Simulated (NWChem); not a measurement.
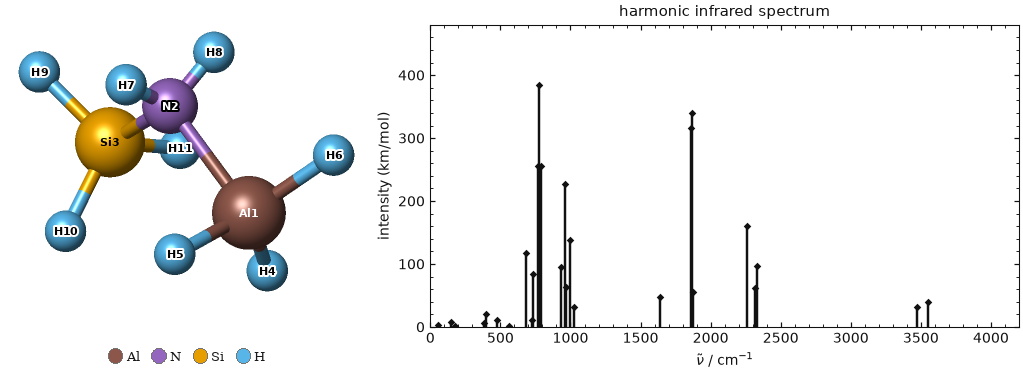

Infrared spectrum of AlSiNH₈, SMILES [AlH3-][NH2+][SiH3], singlet. Unscaled harmonic wavenumbers and double-harmonic intensities, B3LYP/6-31G(d) (dispersion D3(BJ)) with NWChem 7.3.0, at a geometry relaxed at this level, isolated molecule.

Which lines are the most intense?

778.8 cm⁻¹ (383.6 km/mol), 1867.7 cm⁻¹ (339.3 km/mol) and 1859.4 cm⁻¹ (315.9 km/mol).

Which is the highest mode?

3550.6 cm⁻¹ (38.9 km/mol).

List the modes.

```
  cm⁻¹  km/mol
  57.3     3.0
 146.2     8.3
 175.7     0.8
 383.8     6.1
 397.3    20.9
 472.1    11.2
 558.4     0.8
 680.1   117.2
 724.0    11.3
 734.9    83.6
 769.7   255.9
 778.8   383.6
 792.6   255.2
 928.7    94.4
 958.2   227.1
 966.4    63.2
 995.7   137.8
1028.1    30.9
1639.6    46.8
1859.4   315.9
1867.7   339.3
1876.7    56.0
2256.7   160.8
2315.8    61.8
2333.6    96.5
3474.2    32.2
3550.6    38.9
```

Note: double-zeta basis.

Time and hardware: a run of the NWChem calculation behind this (11 atoms in its input) took 30 min of wall time on one thread of AMD EPYC 7571. Command: `nwchem input.nw > input.out`. The host was shared with other jobs, which can slow a run.
